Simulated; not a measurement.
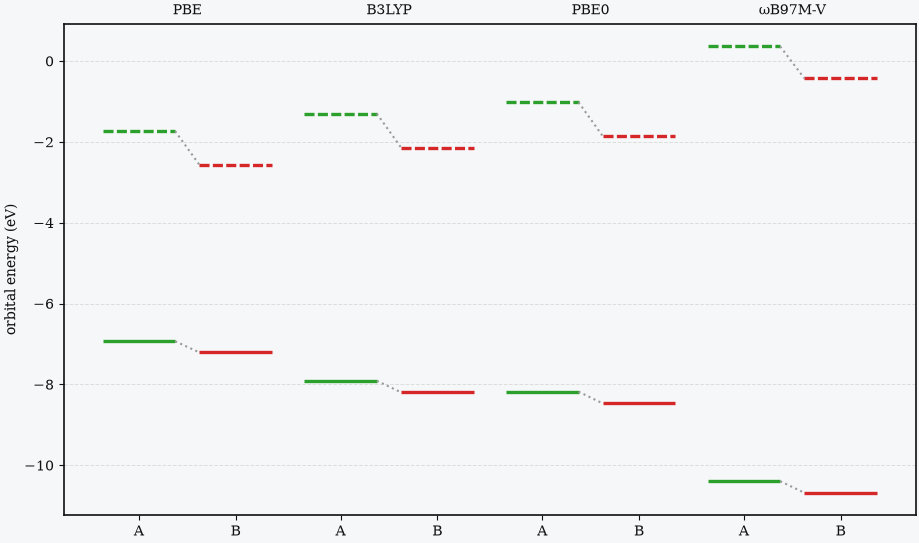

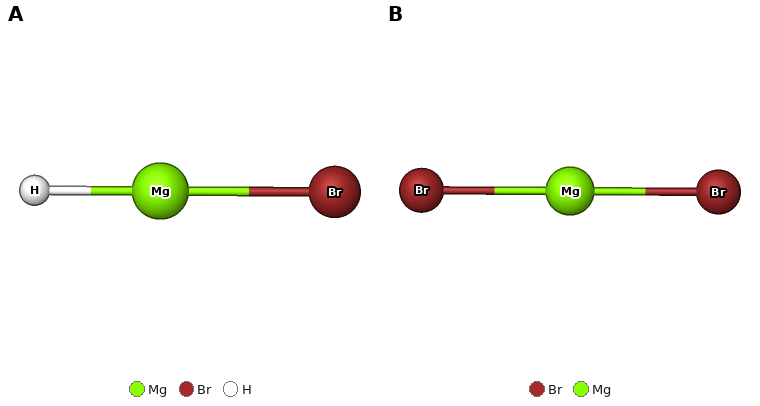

One change: A, MgHBr (SMILES [MgH][Br]), becomes B, MgBr₂ (SMILES [Br][Mg][Br]). H on Mg is replaced by Br. HOMO (solid) and LUMO (dashed) computed in def2-TZVPP at PBE0-D4/def2-TZVP geometries, both minima by their frequencies, gas phase. Empty levels above zero depend strongly on the basis.

Q: What does the change do to HOMO and LUMO?

A: PBE: the HOMO falls by 0.28 eV, the LUMO falls by 0.83 eV, and the separation goes from 5.20 to 4.64 eV. B3LYP: the HOMO falls by 0.28 eV, the LUMO falls by 0.84 eV, and the separation goes from 6.61 to 6.06 eV. PBE0: the HOMO falls by 0.29 eV, the LUMO falls by 0.84 eV, and the separation goes from 7.16 to 6.61 eV. ωB97M-V: the HOMO falls by 0.29 eV, the LUMO falls by 0.79 eV, and the separation goes from 10.76 to 10.25 eV.

Q: Do the functionals agree on the effect?

A: They agree on the direction for both levels; the HOMO shift lies between −0.29 and −0.28 eV and the LUMO shift between −0.84 and −0.79 eV, while the separations themselves differ by up to 5.6 eV between functionals.
